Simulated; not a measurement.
# The crystal structure of SnBr₂

SnBr₂ in the orthorhombic space group Pmmn, a = 4.663 Å, b = 7.552 Å and c = 6.774 Å. The picture shows the structure after relaxing cell and atoms with PBE.

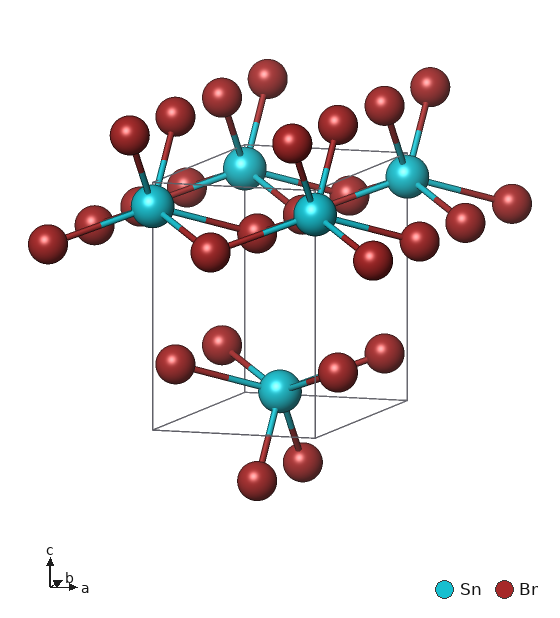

Thin lines mark the conventional cell. Atoms beyond the cell are drawn where they complete the neighbours of those inside.

Around each Sn lie six Br, at the corners of a distorted trigonal prism, two at 2.88 Å and four at 3.14 Å. The SnBr₆ trigonal prisms share edges with one another. Each Br is bound to three Sn. The bonds drawn link the atoms into layers; none run from one layer to the next.

With 2 formula units in a cell of 238.6 Å³ the density is 3.88 g/cm³. This arrangement was built for the calculation; it isn't taken from a measured crystal.

Cost of the run (cell relaxation, PBE, SnBr2, 6 atoms, k-mesh 6×4×4, cutoff 420 eV): 43 s of wall time on 4 threads of Arm Neoverse V1, shared host.
